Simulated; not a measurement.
Ge2H6ClF: molecular dynamics (part 1 of 3)

The run: molecular dynamics of Ge2H6ClF. Method and program: RKS PBE-D4/def2-SVP.

It belongs to a series of runs on one base structure; here: dynamics from the highest image of the converged band. Figures and captions count atoms from 1; the log counts them from 0 in places.

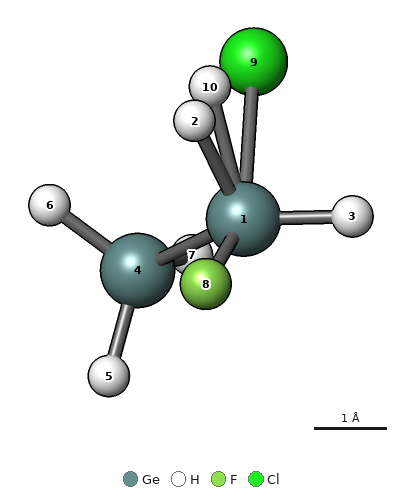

**Figure 1.** The starting structure (ball-and-stick view, seen at an oblique angle; atoms are numbered from 1 in the order of the input). Sticks mark near contacts. Bond lengths as drawn: Cl–Ge 2.61 Å, F–Ge 1.79 Å, Ge–Ge 2.43 Å and Ge–H 1.54 to 1.94 Å.

Input:
```yaml
crystal:
  periodic: [false, false, false]
  atoms:
    - { symbol: Ge, position_ang: [0.073798, 0.210754, -0.068671] }
    - { symbol: H, position_ang: [0.04479, 0.076373, 1.768949] }
    - { symbol: H, position_ang: [1.346403, -0.525407, -0.540923] }
    - { symbol: Ge, position_ang: [-1.260673, 2.057815, -0.913942] }
    - { symbol: H, position_ang: [-2.400809, 1.525572, -1.821185] }
    - { symbol: H, position_ang: [-1.841461, 2.754161, 0.335728] }
    - { symbol: H, position_ang: [-0.291982, 2.980722, -1.68228] }
    - { symbol: F, position_ang: [-1.080034, -1.142321, 0.117399] }
    - { symbol: Cl, position_ang: [1.562267, 2.09741, 0.946288] }
    - { symbol: H, position_ang: [0.596702, 0.792521, 1.705938] }
basis:
  gaussian: { orbitals: def2-SVP }
hamiltonian:
  xc: pbe
  dispersion: d4
md:
  timestep: 0.5
  n_steps: 200
  ensemble: nve
  temperature: 100.0
  initial_velocities: maxwell_boltzmann
  seed: 10038
```

Run as:
```bash
dft run input.yaml --threads 4 --pin off --max-ram 5120MiB --backend cpu --events-out ev --progress --plain --runs-dir out
```

Output:
```
Engine: dft, x86_64-unknown-linux-gnu
Functional definition: PBE
  parameter kappa = 0.804
  parameter beta = 0.06672455060314922
  exchange = pbe_x(kappa = kappa, mu = beta*pi^2/3)
  correlation = pbe_c(beta = beta)
1393 factors; their error is unknown
mean field evaluation 1: about -128324.9354 eV, gradient 4.6e1 eV
mean field evaluation 2: about -128303.9845 eV, gradient 1.2e2 eV
mean field evaluation 4: about -128327.9579 eV, gradient 7.5e0 eV
mean field evaluation 8: about -128328.0750 eV, gradient 1.6e-1 eV
mean field evaluation 16: about -128327.9856 eV, gradient 6.9e-5 eV
mean field -128327.98564882 eV, -4715.9664887613 hartree, gradient 6.9e-5 eV, S^2 0.000000; 0 other end points of the search recorded, 0 dependent functions left out
the calculation of the forces begins
reference -128327.98568496 eV, -4715.9664900894 hartree; 48, 48 occupied and 78, 78 virtual orbitals, 1393 factors
md step     0: t =     0.00 fs  T =   100.0 K  F+E_penalty+E_count = -128328.22006775 eV  E_kin = 0.103408 eV  conserved = -128328.11665975 eV  (26 SCF iters)
these checks for a lower state are left out or cut short: starts, cluster_reference, orbital_swaps, neighbouring_geometries, increment
1393 factors; their error is unknown
mean field -128327.98437955 eV, -4715.9664421164 hartree, gradient 8.1e-6 eV, S^2 0.000000; 0 other end points of the search recorded, 0 dependent functions left out
the calculation of the forces begins
reference -128327.98441567 eV, -4715.9664434438 hartree; 48, 48 occupied and 78, 78 virtual orbitals, 1393 factors
md step     1: t =     0.50 fs  T =    98.8 K  F+E_penalty+E_count = -128328.21878448 eV  E_kin = 0.102133 eV  conserved = -128328.11665171 eV  (30 SCF iters)
[... from here on the SCF iterations and repeated set-up lines of each step are left out, up to the last step ...]
md step     2: t =     1.00 fs  T =    95.2 K  F+E_penalty+E_count = -128328.21508001 eV  E_kin = 0.098461 eV  conserved = -128328.11661877 eV  (30 SCF iters)
md step     3: t =     1.50 fs  T =    89.9 K  F+E_penalty+E_count = -128328.20949153 eV  E_kin = 0.092926 eV  conserved = -128328.11656541 eV  (30 SCF iters)
md step     4: t =     2.00 fs  T =    83.5 K  F+E_penalty+E_count = -128328.20287228 eV  E_kin = 0.086372 eV  conserved = -128328.11650070 eV  (31 SCF iters)
md step     5: t =     2.50 fs  T =    77.2 K  F+E_penalty+E_count = -128328.19624441 eV  E_kin = 0.079806 eV  conserved = -128328.11643798 eV  (31 SCF iters)
md step     6: t =     3.00 fs  T =    71.8 K  F+E_penalty+E_count = -128328.19059964 eV  E_kin = 0.074210 eV  conserved = -128328.11638958 eV  (22 SCF iters)
md step     7: t =     3.50 fs  T =    68.0 K  F+E_penalty+E_count = -128328.18670144 eV  E_kin = 0.070336 eV  conserved = -128328.11636497 eV  (23 SCF iters)
md step     8: t =     4.00 fs  T =    66.3 K  F+E_penalty+E_count = -128328.18493523 eV  E_kin = 0.068567 eV  conserved = -128328.11636856 eV  (24 SCF iters)
md step     9: t =     4.50 fs  T =    66.6 K  F+E_penalty+E_count = -128328.18524475 eV  E_kin = 0.068847 eV  conserved = -128328.11639775 eV  (24 SCF iters)
md step    10: t =     5.00 fs  T =    68.4 K  F+E_penalty+E_count = -128328.18717065 eV  E_kin = 0.070726 eV  conserved = -128328.11644439 eV  (29 SCF iters)
md step    11: t =     5.50 fs  T =    71.1 K  F+E_penalty+E_count = -128328.18997289 eV  E_kin = 0.073475 eV  conserved = -128328.11649766 eV  (30 SCF iters)
md step    12: t =     6.00 fs  T =    73.7 K  F+E_penalty+E_count = -128328.19279900 eV  E_kin = 0.076252 eV  conserved = -128328.11654657 eV  (30 SCF iters)
md step    13: t =     6.50 fs  T =    75.7 K  F+E_penalty+E_count = -128328.19485630 eV  E_kin = 0.078274 eV  conserved = -128328.11658255 eV  (30 SCF iters)
md step    14: t =     7.00 fs  T =    76.3 K  F+E_penalty+E_count = -128328.19555060 eV  E_kin = 0.078950 eV  conserved = -128328.11660030 eV  (30 SCF iters)
md step    15: t =     7.50 fs  T =    75.4 K  F+E_penalty+E_count = -128328.19457192 eV  E_kin = 0.077974 eV  conserved = -128328.11659807 eV  (30 SCF iters)
md step    16: t =     8.00 fs  T =    72.9 K  F+E_penalty+E_count = -128328.19192241 eV  E_kin = 0.075344 eV  conserved = -128328.11657831 eV  (30 SCF iters)
md step    17: t =     8.50 fs  T =    69.0 K  F+E_penalty+E_count = -128328.18788884 eV  E_kin = 0.071344 eV  conserved = -128328.11654477 eV  (30 SCF iters)
md step    18: t =     9.00 fs  T =    64.3 K  F+E_penalty+E_count = -128328.18297968 eV  E_kin = 0.066476 eV  conserved = -128328.11650323 eV  (29 SCF iters)
md step    19: t =     9.50 fs  T =    59.4 K  F+E_penalty+E_count = -128328.17783695 eV  E_kin = 0.061377 eV  conserved = -128328.11645964 eV  (31 SCF iters)
md step    20: t =    10.00 fs  T =    54.9 K  F+E_penalty+E_count = -128328.17314182 eV  E_kin = 0.056722 eV  conserved = -128328.11641960 eV  (30 SCF iters)
md step    21: t =    10.50 fs  T =    51.4 K  F+E_penalty+E_count = -128328.16952562 eV  E_kin = 0.053138 eV  conserved = -128328.11638761 eV  (30 SCF iters)
md step    22: t =    11.00 fs  T =    49.4 K  F+E_penalty+E_count = -128328.16749627 eV  E_kin = 0.051129 eV  conserved = -128328.11636690 eV  (30 SCF iters)
md step    23: t =    11.50 fs  T =    49.3 K  F+E_penalty+E_count = -128328.16738484 eV  E_kin = 0.051026 eV  conserved = -128328.11635931 eV  (30 SCF iters)
md step    24: t =    12.00 fs  T =    51.2 K  F+E_penalty+E_count = -128328.16931522 eV  E_kin = 0.052950 eV  conserved = -128328.11636522 eV  (30 SCF iters)
md step    25: t =    12.50 fs  T =    54.9 K  F+E_penalty+E_count = -128328.17319727 eV  E_kin = 0.056814 eV  conserved = -128328.11638361 eV  (30 SCF iters)
md step    26: t =    13.00 fs  T =    60.3 K  F+E_penalty+E_count = -128328.17874301 eV  E_kin = 0.062331 eV  conserved = -128328.11641218 eV  (30 SCF iters)
md step    27: t =    13.50 fs  T =    66.8 K  F+E_penalty+E_count = -128328.18550425 eV  E_kin = 0.069057 eV  conserved = -128328.11644719 eV  (30 SCF iters)
md step    28: t =    14.00 fs  T =    73.9 K  F+E_penalty+E_count = -128328.19293100 eV  E_kin = 0.076446 eV  conserved = -128328.11648507 eV  (30 SCF iters)
md step    29: t =    14.50 fs  T =    81.2 K  F+E_penalty+E_count = -128328.20044094 eV  E_kin = 0.083921 eV  conserved = -128328.11651956 eV  (30 SCF iters)
md step    30: t =    15.00 fs  T =    88.0 K  F+E_penalty+E_count = -128328.20750551 eV  E_kin = 0.090960 eV  conserved = -128328.11654594 eV  (30 SCF iters)
md step    31: t =    15.50 fs  T =    94.0 K  F+E_penalty+E_count = -128328.21373153 eV  E_kin = 0.097172 eV  conserved = -128328.11655957 eV  (30 SCF iters)
md step    32: t =    16.00 fs  T =    99.0 K  F+E_penalty+E_count = -128328.21893498 eV  E_kin = 0.102378 eV  conserved = -128328.11655698 eV  (30 SCF iters)
md step    33: t =    16.50 fs  T =   103.1 K  F+E_penalty+E_count = -128328.22319207 eV  E_kin = 0.106655 eV  conserved = -128328.11653740 eV  (30 SCF iters)
md step    34: t =    17.00 fs  T =   106.7 K  F+E_penalty+E_count = -128328.22685170 eV  E_kin = 0.110349 eV  conserved = -128328.11650266 eV  (30 SCF iters)
md step    35: t =    17.50 fs  T =   110.3 K  F+E_penalty+E_count = -128328.23050228 eV  E_kin = 0.114044 eV  conserved = -128328.11645859 eV  (29 SCF iters)
md step    36: t =    18.00 fs  T =   114.6 K  F+E_penalty+E_count = -128328.23488467 eV  E_kin = 0.118471 eV  conserved = -128328.11641331 eV  (29 SCF iters)
md step    37: t =    18.50 fs  T =   120.3 K  F+E_penalty+E_count = -128328.24076286 eV  E_kin = 0.124386 eV  conserved = -128328.11637702 eV  (29 SCF iters)
md step    38: t =    19.00 fs  T =   128.0 K  F+E_penalty+E_count = -128328.24876723 eV  E_kin = 0.132407 eV  conserved = -128328.11635987 eV  (28 SCF iters)
md step    39: t =    19.50 fs  T =   138.2 K  F+E_penalty+E_count = -128328.25924008 eV  E_kin = 0.142870 eV  conserved = -128328.11636978 eV  (29 SCF iters)
md step    40: t =    20.00 fs  T =   150.6 K  F+E_penalty+E_count = -128328.27211533 eV  E_kin = 0.155704 eV  conserved = -128328.11641090 eV  (28 SCF iters)
md step    41: t =    20.50 fs  T =   164.8 K  F+E_penalty+E_count = -128328.28685943 eV  E_kin = 0.170377 eV  conserved = -128328.11648253 eV  (28 SCF iters)
md step    42: t =    21.00 fs  T =   179.8 K  F+E_penalty+E_count = -128328.30249089 eV  E_kin = 0.185912 eV  conserved = -128328.11657876 eV  (29 SCF iters)
md step    43: t =    21.50 fs  T =   194.4 K  F+E_penalty+E_count = -128328.31768185 eV  E_kin = 0.200994 eV  conserved = -128328.11668746 eV  (28 SCF iters)
md step    44: t =    22.00 fs  T =   207.1 K  F+E_penalty+E_count = -128328.33094327 eV  E_kin = 0.214150 eV  conserved = -128328.11679341 eV  (28 SCF iters)
md step    45: t =    22.50 fs  T =   216.6 K  F+E_penalty+E_count = -128328.34087462 eV  E_kin = 0.223999 eV  conserved = -128328.11687607 eV  (28 SCF iters)
md step    46: t =    23.00 fs  T =   222.0 K  F+E_penalty+E_count = -128328.34647358 eV  E_kin = 0.229560 eV  conserved = -128328.11691375 eV  (28 SCF iters)
md step    47: t =    23.50 fs  T =   223.0 K  F+E_penalty+E_count = -128328.34746113 eV  E_kin = 0.230575 eV  conserved = -128328.11688603 eV  (29 SCF iters)
md step    48: t =    24.00 fs  T =   220.3 K  F+E_penalty+E_count = -128328.34455855 eV  E_kin = 0.227773 eV  conserved = -128328.11678560 eV  (28 SCF iters)
md step    49: t =    24.50 fs  T =   215.6 K  F+E_penalty+E_count = -128328.33958010 eV  E_kin = 0.222957 eV  conserved = -128328.11662325 eV  (29 SCF iters)
md step    50: t =    25.00 fs  T =   211.6 K  F+E_penalty+E_count = -128328.33522217 eV  E_kin = 0.218787 eV  conserved = -128328.11643523 eV  (28 SCF iters)
md step    51: t =    25.50 fs  T =   211.0 K  F+E_penalty+E_count = -128328.33448271 eV  E_kin = 0.218205 eV  conserved = -128328.11627782 eV  (27 SCF iters)
md step    52: t =    26.00 fs  T =   216.3 K  F+E_penalty+E_count = -128328.33982342 eV  E_kin = 0.223620 eV  conserved = -128328.11620341 eV  (30 SCF iters)
md step    53: t =    26.50 fs  T =   228.4 K  F+E_penalty+E_count = -128328.35239226 eV  E_kin = 0.236155 eV  conserved = -128328.11623771 eV  (29 SCF iters)
md step    54: t =    27.00 fs  T =   246.9 K  F+E_penalty+E_count = -128328.37165464 eV  E_kin = 0.255288 eV  conserved = -128328.11636614 eV  (29 SCF iters)
md step    55: t =    27.50 fs  T =   269.9 K  F+E_penalty+E_count = -128328.39561549 eV  E_kin = 0.279073 eV  conserved = -128328.11654285 eV  (29 SCF iters)
md step    56: t =    28.00 fs  T =   294.7 K  F+E_penalty+E_count = -128328.42150508 eV  E_kin = 0.304790 eV  conserved = -128328.11671511 eV  (29 SCF iters)
md step    57: t =    28.50 fs  T =   318.9 K  F+E_penalty+E_count = -128328.44658628 eV  E_kin = 0.329742 eV  conserved = -128328.11684403 eV  (29 SCF iters)
md step    58: t =    29.00 fs  T =   340.3 K  F+E_penalty+E_count = -128328.46876119 eV  E_kin = 0.351847 eV  conserved = -128328.11691395 eV  (28 SCF iters, 3 dispersion substeps)
md step    59: t =    29.50 fs  T =   357.7 K  F+E_penalty+E_count = -128328.48683137 eV  E_kin = 0.369902 eV  conserved = -128328.11692971 eV  (30 SCF iters, 3 dispersion substeps)
md step    60: t =    30.00 fs  T =   370.9 K  F+E_penalty+E_count = -128328.50045403 eV  E_kin = 0.383549 eV  conserved = -128328.11690500 eV  (30 SCF iters, 3 dispersion substeps)
md step    61: t =    30.50 fs  T =   380.1 K  F+E_penalty+E_count = -128328.50994139 eV  E_kin = 0.393086 eV  conserved = -128328.11685527 eV  (29 SCF iters, 3 dispersion substeps)
md step    62: t =    31.00 fs  T =   386.1 K  F+E_penalty+E_count = -128328.51603075 eV  E_kin = 0.399240 eV  conserved = -128328.11679109 eV  (29 SCF iters, 3 dispersion substeps)
md step    63: t =    31.50 fs  T =   389.7 K  F+E_penalty+E_count = -128328.51970895 eV  E_kin = 0.402989 eV  conserved = -128328.11671947 eV  (28 SCF iters, 3 dispersion substeps)
md step    64: t =    32.00 fs  T =   392.1 K  F+E_penalty+E_count = -128328.52209912 eV  E_kin = 0.405455 eV  conserved = -128328.11664434 eV  (29 SCF iters, 3 dispersion substeps)
md step    65: t =    32.50 fs  T =   394.4 K  F+E_penalty+E_count = -128328.52439140 eV  E_kin = 0.407822 eV  conserved = -128328.11656984 eV  (29 SCF iters, 3 dispersion substeps)
md step    66: t =    33.00 fs  T =   397.7 K  F+E_penalty+E_count = -128328.52777430 eV  E_kin = 0.411275 eV  conserved = -128328.11649949 eV  (29 SCF iters, 3 dispersion substeps)
md step    67: t =    33.50 fs  T =   403.2 K  F+E_penalty+E_count = -128328.53334628 eV  E_kin = 0.416902 eV  conserved = -128328.11644440 eV  (29 SCF iters, 3 dispersion substeps)
md step    68: t =    34.00 fs  T =   411.5 K  F+E_penalty+E_count = -128328.54196539 eV  E_kin = 0.425549 eV  conserved = -128328.11641594 eV  (28 SCF iters, 3 dispersion substeps)
md step    69: t =    34.50 fs  T =   423.2 K  F+E_penalty+E_count = -128328.55406926 eV  E_kin = 0.437642 eV  conserved = -128328.11642709 eV  (28 SCF iters, 3 dispersion substeps)
md step    70: t =    35.00 fs  T =   438.1 K  F+E_penalty+E_count = -128328.56948655 eV  E_kin = 0.452999 eV  conserved = -128328.11648789 eV  (29 SCF iters, 3 dispersion substeps)
md step    71: t =    35.50 fs  T =   455.2 K  F+E_penalty+E_count = -128328.58731092 eV  E_kin = 0.470713 eV  conserved = -128328.11659823 eV  (28 SCF iters, 3 dispersion substeps)
md step    72: t =    36.00 fs  T =   473.1 K  F+E_penalty+E_count = -128328.60593210 eV  E_kin = 0.489191 eV  conserved = -128328.11674111 eV  (27 SCF iters, 3 dispersion substeps)
md step    73: t =    36.50 fs  T =   489.7 K  F+E_penalty+E_count = -128328.62331843 eV  E_kin = 0.506438 eV  conserved = -128328.11688000 eV  (28 SCF iters, 3 dispersion substeps)
md step    74: t =    37.00 fs  T =   503.5 K  F+E_penalty+E_count = -128328.63759319 eV  E_kin = 0.520631 eV  conserved = -128328.11696212 eV  (28 SCF iters, 3 dispersion substeps)
md step    75: t =    37.50 fs  T =   513.4 K  F+E_penalty+E_count = -128328.64782783 eV  E_kin = 0.530892 eV  conserved = -128328.11693606 eV  (28 SCF iters, 3 dispersion substeps)
md step    76: t =    38.00 fs  T =   520.3 K  F+E_penalty+E_count = -128328.65477463 eV  E_kin = 0.537992 eV  conserved = -128328.11678257 eV  (28 SCF iters, 3 dispersion substeps)
md step    77: t =    38.50 fs  T =   526.6 K  F+E_penalty+E_count = -128328.66108425 eV  E_kin = 0.544541 eV  conserved = -128328.11654305 eV  (28 SCF iters, 3 dispersion substeps)
md step    78: t =    39.00 fs  T =   536.0 K  F+E_penalty+E_count = -128328.67060004 eV  E_kin = 0.554276 eV  conserved = -128328.11632390 eV  (27 SCF iters, 3 dispersion substeps)
md step    79: t =    39.50 fs  T =   551.7 K  F+E_penalty+E_count = -128328.68673380 eV  E_kin = 0.570485 eV  conserved = -128328.11624842 eV  (27 SCF iters, 3 dispersion substeps)
md step    80: t =    40.00 fs  T =   574.7 K  F+E_penalty+E_count = -128328.71062775 eV  E_kin = 0.594243 eV  conserved = -128328.11638428 eV  (26 SCF iters, 3 dispersion substeps)
md step    81: t =    40.50 fs  T =   602.9 K  F+E_penalty+E_count = -128328.74017748 eV  E_kin = 0.623486 eV  conserved = -128328.11669188 eV  (27 SCF iters, 3 dispersion substeps)
md step    82: t =    41.00 fs  T =   632.0 K  F+E_penalty+E_count = -128328.77061999 eV  E_kin = 0.653568 eV  conserved = -128328.11705154 eV  (26 SCF iters, 3 dispersion substeps)
md step    83: t =    41.50 fs  T =   656.7 K  F+E_penalty+E_count = -128328.79637044 eV  E_kin = 0.679046 eV  conserved = -128328.11732457 eV  (25 SCF iters, 3 dispersion substeps)
md step    84: t =    42.00 fs  T =   672.8 K  F+E_penalty+E_count = -128328.81311712 eV  E_kin = 0.695693 eV  conserved = -128328.11742447 eV  (25 SCF iters, 3 dispersion substeps)
md step    85: t =    42.50 fs  T =   678.7 K  F+E_penalty+E_count = -128328.81918765 eV  E_kin = 0.701851 eV  conserved = -128328.11733660 eV  (24 SCF iters, 3 dispersion substeps)
md step    86: t =    43.00 fs  T =   675.7 K  F+E_penalty+E_count = -128328.81583734 eV  E_kin = 0.698736 eV  conserved = -128328.11710103 eV  (24 SCF iters, 3 dispersion substeps)
md step    87: t =    43.50 fs  T =   667.1 K  F+E_penalty+E_count = -128328.80666614 eV  E_kin = 0.689880 eV  conserved = -128328.11678579 eV  (24 SCF iters, 3 dispersion substeps)
md step    88: t =    44.00 fs  T =   657.7 K  F+E_penalty+E_count = -128328.79657278 eV  E_kin = 0.680108 eV  conserved = -128328.11646467 eV  (25 SCF iters, 3 dispersion substeps)
md step    89: t =    44.50 fs  T =   652.2 K  F+E_penalty+E_count = -128328.79059485 eV  E_kin = 0.674393 eV  conserved = -128328.11620226 eV  (25 SCF iters, 3 dispersion substeps)
md step    90: t =    45.00 fs  T =   654.5 K  F+E_penalty+E_count = -128328.79286147 eV  E_kin = 0.676813 eV  conserved = -128328.11604843 eV  (25 SCF iters, 3 dispersion substeps)
md step    91: t =    45.50 fs  T =   667.0 K  F+E_penalty+E_count = -128328.80578851 eV  E_kin = 0.689755 eV  conserved = -128328.11603378 eV  (24 SCF iters, 3 dispersion substeps)
md step    92: t =    46.00 fs  T =   689.9 K  F+E_penalty+E_count = -128328.82960769 eV  E_kin = 0.713446 eV  conserved = -128328.11616183 eV  (25 SCF iters, 3 dispersion substeps)
md step    93: t =    46.50 fs  T =   721.3 K  F+E_penalty+E_count = -128328.86229971 eV  E_kin = 0.745888 eV  conserved = -128328.11641184 eV  (25 SCF iters, 3 dispersion substeps)
md step    94: t =    47.00 fs  T =   757.4 K  F+E_penalty+E_count = -128328.89992345 eV  E_kin = 0.783181 eV  conserved = -128328.11674208 eV  (25 SCF iters, 3 dispersion substeps)
md step    95: t =    47.50 fs  T =   793.2 K  F+E_penalty+E_count = -128328.93729019 eV  E_kin = 0.820196 eV  conserved = -128328.11709390 eV  (24 SCF iters, 3 dispersion substeps)
md step    96: t =    48.00 fs  T =   823.4 K  F+E_penalty+E_count = -128328.96890538 eV  E_kin = 0.851506 eV  conserved = -128328.11739953 eV  (24 SCF iters, 3 dispersion substeps)
md step    97: t =    48.50 fs  T =   843.7 K  F+E_penalty+E_count = -128328.99007742 eV  E_kin = 0.872494 eV  conserved = -128328.11758298 eV  (25 SCF iters, 3 dispersion substeps)
md step    98: t =    49.00 fs  T =   851.5 K  F+E_penalty+E_count = -128328.99809469 eV  E_kin = 0.880515 eV  conserved = -128328.11757922 eV  (25 SCF iters, 3 dispersion substeps)
md step    99: t =    49.50 fs  T =   847.0 K  F+E_penalty+E_count = -128328.99321998 eV  E_kin = 0.875863 eV  conserved = -128328.11735678 eV  (24 SCF iters, 3 dispersion substeps)
md step   100: t =    50.00 fs  T =   833.7 K  F+E_penalty+E_count = -128328.97911035 eV  E_kin = 0.862158 eV  conserved = -128328.11695248 eV  (26 SCF iters, 3 dispersion substeps)
md step   101: t =    50.50 fs  T =   817.8 K  F+E_penalty+E_count = -128328.96217490 eV  E_kin = 0.845689 eV  conserved = -128328.11648558 eV  (24 SCF iters, 3 dispersion substeps)
md step   102: t =    51.00 fs  T =   806.1 K  F+E_penalty+E_count = -128328.94969095 eV  E_kin = 0.833563 eV  conserved = -128328.11612844 eV  (25 SCF iters, 3 dispersion substeps)
md step   103: t =    51.50 fs  T =   803.8 K  F+E_penalty+E_count = -128328.94719842 eV  E_kin = 0.831181 eV  conserved = -128328.11601723 eV  (24 SCF iters, 3 dispersion substeps)
md step   104: t =    52.00 fs  T =   812.6 K  F+E_penalty+E_count = -128328.95643064 eV  E_kin = 0.840253 eV  conserved = -128328.11617727 eV  (26 SCF iters, 3 dispersion substeps)
md step   105: t =    52.50 fs  T =   830.1 K  F+E_penalty+E_count = -128328.97493455 eV  E_kin = 0.858426 eV  conserved = -128328.11650891 eV  (25 SCF iters, 3 dispersion substeps)
md step   106: t =    53.00 fs  T =   851.7 K  F+E_penalty+E_count = -128328.99755757 eV  E_kin = 0.880703 eV  conserved = -128328.11685410 eV  (25 SCF iters, 3 dispersion substeps)
```

Time and hardware: the PBE-D4/def2-SVP dynamics run behind this (10 atoms in its input) took 88 s of wall time on 4 threads of AMD EPYC 9R45 (Zen 5), with a peak memory of 0.22 GiB. The host was shared, and the program was a development build.
